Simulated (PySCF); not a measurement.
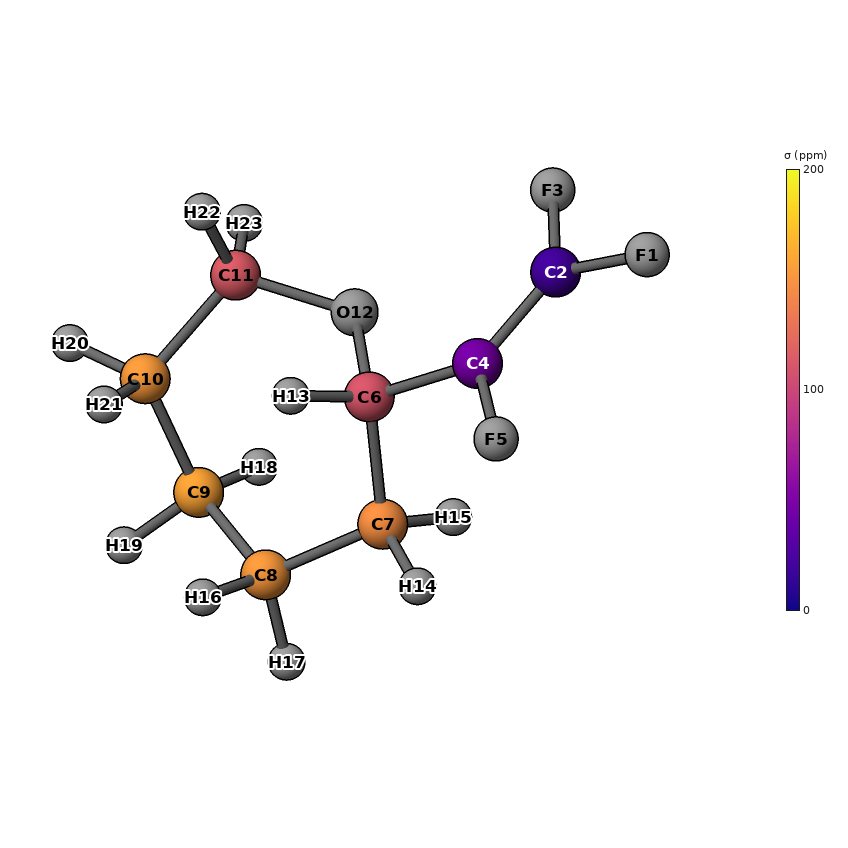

Atoms are coloured by their isotropic NMR shieldings (C only, the others grey). The geometry was computed by an optimisation with PBE0-D3(BJ)/def2-SVP. No frequency run is at hand to confirm it as a minimum. Properties computed with GIAO PBE0/pcSseg-1 NMR shielding, non-relativistic, IEF-PCM water (PySCF 2.14.0).

Which C atom is the most shielded (lowest chemical shift)?

C9 (158.3 ppm).

Which C atom is the least shielded (highest chemical shift)?

C2 (22.5 ppm).

How wide is the range of C shifts?

135.8 ppm.

Give the isotropic NMR shieldings of the C atoms atom by atom.

| atom | σ (ppm) |
| --- | --- |
| C2 | 22.5 |
| C4 | 47.0 |
| C6 | 111.6 |
| C7 | 147.2 |
| C8 | 153.1 |
| C9 | 158.3 |
| C10 | 153.2 |
| C11 | 115.3 |

The PBE0/pcSseg-1 NMR shielding run behind this (23 atoms in its input) took 2.5 min (wall time) on one thread (processor not recorded).
